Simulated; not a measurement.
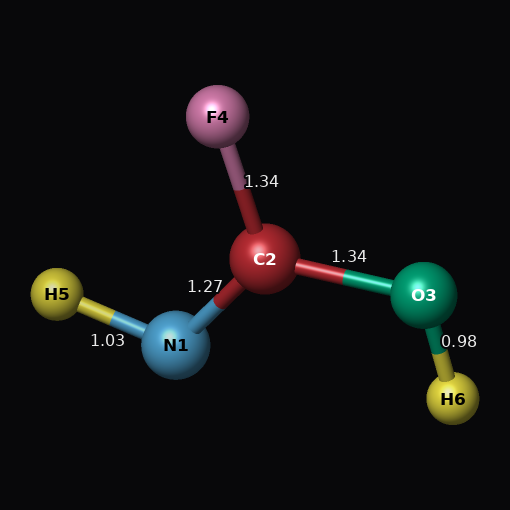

The numbers beside the sticks are distances in Å. Sticks don't show bond order. The geometry was computed by an optimisation with PBE-D4/def2-SVP. No frequency run is at hand to confirm it as a minimum.

**Assign a bond order to each marked bond.**

N1–C2 double; N1–H5 single; C2–O3 single; C2–F4 single; O3–H6 single.

**Write the SMILES.**

[H]/N=C(/O)F

A run of the calculation behind this (6 atoms in its input) took 5.5 s (wall time) on 2 threads of Arm Neoverse V2. The host was shared, and the program was a development build.
